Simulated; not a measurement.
# Where in k electrons pass: Pt(111) with the stacking steps - + + -

Electrons pass Pt(111) with the stacking steps - + + - along the stacking direction (PBE). Each point is one wave vector in the plane, which is kept on the way through; one spin is counted, at the Fermi level. The mesh has 18 × 18 points. The atoms stand where they were built, without relaxation. Spin–orbit coupling is left out.

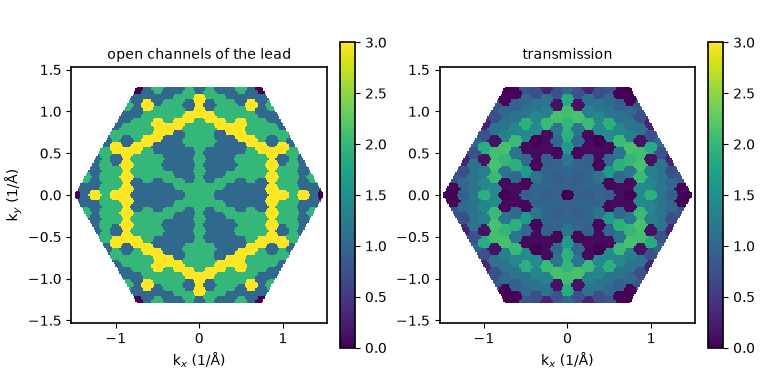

Averaged over the zone the lead offers 1.79 channels a cell and 1.0 pass, 56 %.

Unless a measurement is named, the values are calculated.

The run (SCF and transmission, PBE, Pt, 16 atoms, k-mesh 10×10×1, cutoff 420 eV) took 62 s on 4 threads of Arm Neoverse V2, shared host.
